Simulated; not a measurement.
F$_{2}$GeH$_{2}$O$_{2}$···HCl

```yaml
atoms:
  - { symbol: Ge, position_ang: [-0.1189, 0.1383, -0.0499] }
  - { symbol: O, position_ang: [0.5847, -0.0125, 1.6048] }
  - { symbol: H, position_ang: [0.2506, 0.6865, 2.2050] }
  - { symbol: F, position_ang: [0.7187, 1.3621, -0.9510] }
  - { symbol: F, position_ang: [-1.7413, 0.7461, 0.1562] }
  - { symbol: O, position_ang: [-0.0039, -1.3867, -0.9078] }
  - { symbol: H, position_ang: [-0.1037, -2.1336, -0.2656] }
  - { symbol: Cl, position_ang: [-0.1174, -2.9846, 1.9157] }
  - { symbol: H, position_ang: [0.3012, -1.7304, 2.0737] }
```

These are results of an electronic-structure code, RKS BLYP-D4/def2-SVP, not measurements.

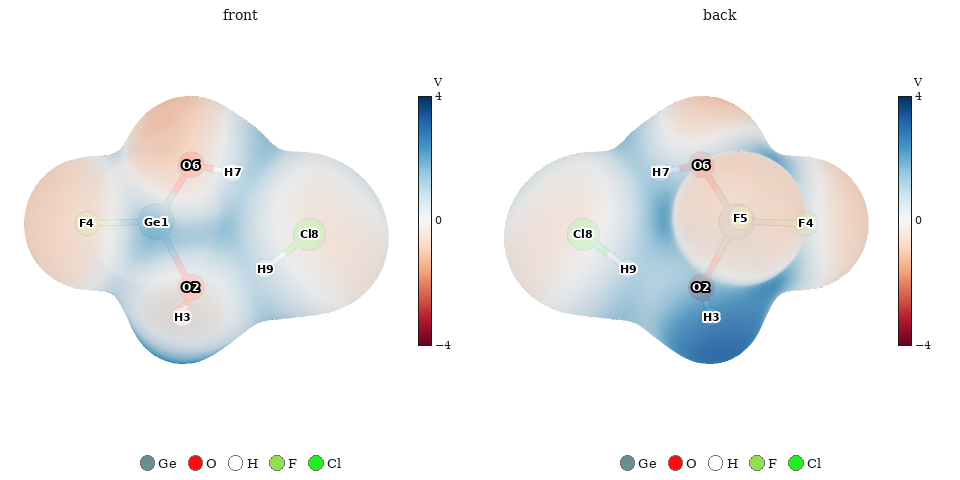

Figure 1. The electrostatic potential painted on the density surface at 0.002 e/bohr³, seen from the front and from behind; red is negative and blue positive.

> Where is the surface potential most negative and most positive?

The most negative region (about −1.1 V) lies over O6, the most positive (about +3.1 V) over H3. O6 is a likely acceptor of a hydrogen bond.

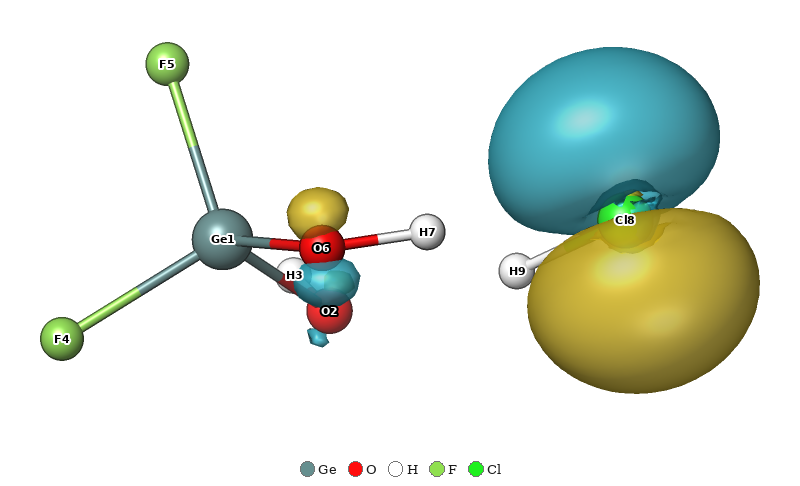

Figure 2. The HOMO at ±0.15 Å⁻³ᐟ² (yellow and cyan are the two phases), seen from one side.

> Describe this orbital and give its energy.

It lies mainly on Cl8 (about 95 %); largely a lone pair of Cl8. Its energy is −7.52 eV.

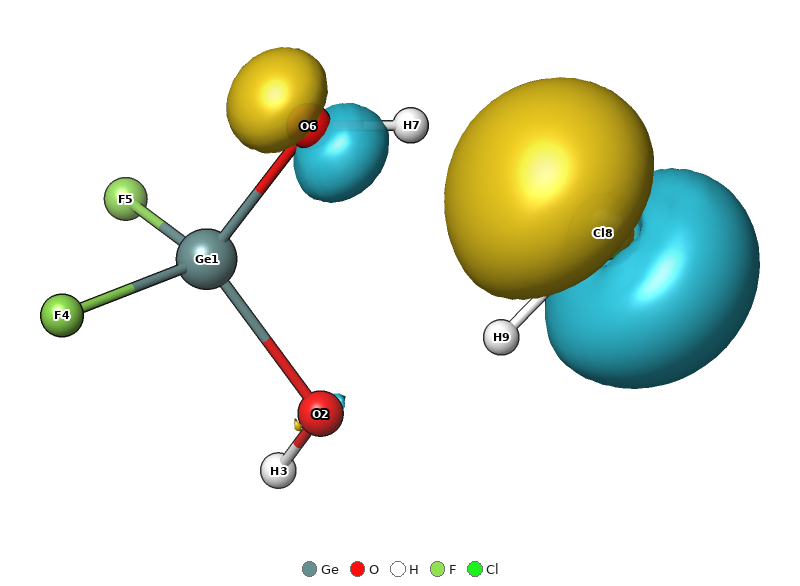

Figure 3. The HOMO−1 at ±0.15 Å⁻³ᐟ² (yellow and cyan are the two phases), seen at a tilt.

> Describe this orbital and give its energy.

Its weight (Hirshfeld) is mainly on Cl8 (about 85 %) and O6 (about 5 %); largely a lone pair of Cl8. Its energy is −7.71 eV.

Cost: the BLYP-D4/def2-SVP relaxation behind this (9 atoms in its input) took 63 s of wall time on 4 threads of Arm Neoverse V1, with a peak memory of 0.18 GiB. The command was `dft run input.yaml --threads 4 --pin off --max-ram 5120MiB --backend cpu --events-out ev --progress --plain --runs-dir out`. The host was shared with other jobs. The program was a development build.
